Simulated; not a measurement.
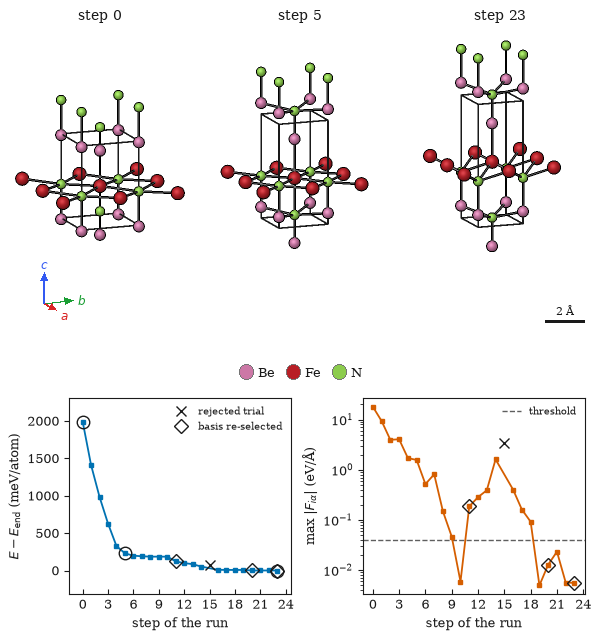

Frames of a relaxation of crystalline Be₂FeN₂ (a generated structure, set up in Cmm2) (coarse preliminary run), marked on the history of the run. Style: ball-and-stick. Shown: the cell of the calculation, slightly off an axis.

Level of theory: DFT PBE, scalar-relativistic, plane waves, PAW. Settings: plane-wave cutoff 420 eV; k-point mesh 6 × 6 × 4; occupations gaussian; smearing width 0.1 eV; collinear spin; cell and atoms relaxed; force threshold 0.04 eV/Å; at most 70 steps.

Question: Describe the path.

Answer: After 19 accepted moves (23 points after the start) the energy has fallen by 1991 meV per atom. The largest force component goes from 18 to 0.0056 eV/Å. The pressure goes from 43.58 to −0.05 GPa. The line search rejected the trial step at point 15 of the run. The SCF was repeated 3 times at an unchanged geometry on a basis and grid sized afresh for the cell, which shifted the energy by 63.1 meV per atom at most. A Be atom moves most relative to the cell: 0.76 Å along +c. Largest moves by element: Be 0.76 Å, N 0.63 Å, Fe 0.38 Å. The volume changes by −12.1 %, with a = b 3.255 → 2.523 Å (−22.5 %), c 4.521 → 6.604 Å (+46.1 %), γ 93.0° → 90.0°. Near-neighbour distances that change, for instance: Fe–N 1.364 → 2.997 Å, Fe–Fe 3.255 → 2.523 Å, Be–N 2.441 → 1.847 Å, Be–N 2.325 → 1.847 Å. New bonds form, among them: Be–N (2.32 → 1.85 Å), Be–N (2.44 → 1.85 Å). Bonds break, among them: Fe–N (1.36 → 3.00 Å). Bond angles that change, for instance: N–Fe–N 175.0° → 136.8°, Fe–N–Fe 175.0° → 136.8°, Be–Fe–N 92.5° → 111.6°. The space group (tolerance 0.01 Å) goes from Cmm2 (No. 35) to P4mm (No. 99). The program noted that the starting moments weren't kept. The run may lie on a higher electronic state than the lowest, so the end point isn't shown to be the ground-state structure. The run took 12 min on 1 thread of Intel(R) Xeon(R) Processor @ 2.50GHz (Skylake/Cascade Lake), on a shared host, peak memory 0.51 GiB. From step 0 to 5: a Be atom moves most (0.68 Å), volume −10.6 %, energy −1762 meV per atom. From step 5 to 23: the Fe atom moves most (0.44 Å), volume −1.7 %, energy −230 meV per atom.

| step | E − E(0), meV/atom | largest force component, eV/Å | pressure, GPa | volume, Å³/atom | note |
| --- | --- | --- | --- | --- | --- |
| 0 | 0.00 | 18.0452 | 43.58 | 9.567 |  |
| 1 | -583.59 | 9.3814 | 21.99 | 9.703 |  |
| 2 | -1009.12 | 3.9438 | 6.99 | 9.691 |  |
| 3 | -1364.16 | 4.0481 | 7.47 | 9.072 |  |
| 4 | -1665.19 | 1.7100 | 7.51 | 8.649 |  |
| 5 | -1761.86 | 1.5628 | 2.88 | 8.552 |  |
| 6 | -1792.95 | 0.5174 | -6.43 | 8.765 |  |
| 7 | -1801.22 | 0.8099 | 5.71 | 8.278 |  |
| 8 | -1805.97 | 0.1475 | -0.52 | 8.467 |  |
| 9 | -1806.23 | 0.0464 | -0.18 | 8.456 |  |
| 10 | -1806.26 | 0.0059 | -0.03 | 8.450 |  |
| 11 | -1869.41 | 0.1857 | 6.46 | 8.450 | same geometry, new basis |
| 12 | -1892.68 | 0.2841 | 3.11 | 8.610 |  |
| 13 | -1906.27 | 0.3900 | -0.23 | 8.774 |  |
| 14 | -1938.74 | 1.6080 | -7.14 | 8.806 |  |
| 15 | -1914.17 | 3.3605 | -7.29 | 8.548 | rejected |
| 16 | -1982.15 | 0.4008 | 0.17 | 8.382 |  |
| 17 | -1983.52 | 0.1608 | -0.53 | 8.375 |  |
| 18 | -1984.09 | 0.0920 | 0.14 | 8.350 |  |
| 19 | -1984.16 | 0.0050 | 0.01 | 8.359 |  |
| 20 | -1990.84 | 0.0128 | 1.01 | 8.359 | same geometry, new basis |
| 21 | -1991.30 | 0.0233 | 0.25 | 8.391 |  |
| 22 | -1991.28 | 0.0056 | -0.08 | 8.406 |  |
| 23 | -1991.42 | 0.0056 | -0.05 | 8.406 | same geometry, new basis |
